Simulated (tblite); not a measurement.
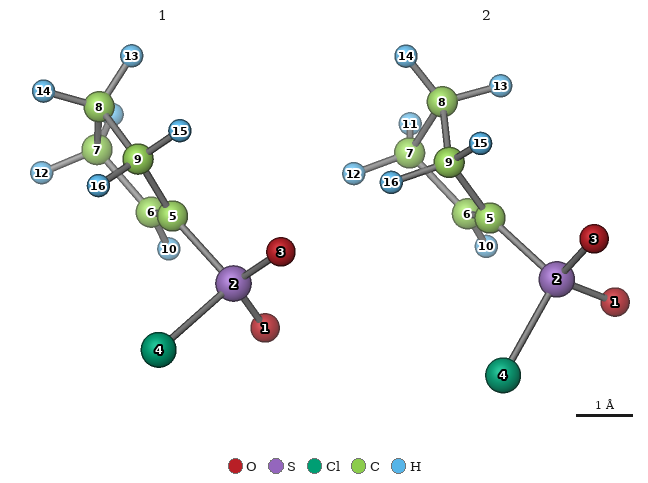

Two geometries of C$_{5}$H$_{7}$ClO$_{2}$S, drawn at one scale. One is the start of a relaxation, the other its converged end. The picture is a ball-and-stick view, seen from a free direction.

Level of theory: tblite 0.8.0, GFN2-xTB geometry optimisation, gas phase. 

### Which one is relaxed?

Structure 1 is the relaxed one. Over 100 geometry steps the energy falls by 1.065 eV. The largest move after the best rigid fit is that of H13, 1.00 Å. By element the largest moves are H 1.00 Å, Cl 0.68 Å, O 0.67 Å, C 0.37 Å, S 0.09 Å. Some distances before and after: S2–O3 1.539 → 1.427 Å, O1–S2 1.484 → 1.426 Å, C8–H13 1.117 → 1.089 Å, C5–C6 1.343 → 1.320 Å. Among the angles between lasting bonds that change: O1–S2–O3 109.0° → 119.6°, C7–C8–C9 96.3° → 106.0°, Cl4–S2–C5 108.5° → 99.9°. Among other motions, torsion angles change about C8–C9 by about 40°, C7–C8 by about 40°, C5–C9 by about 25°.
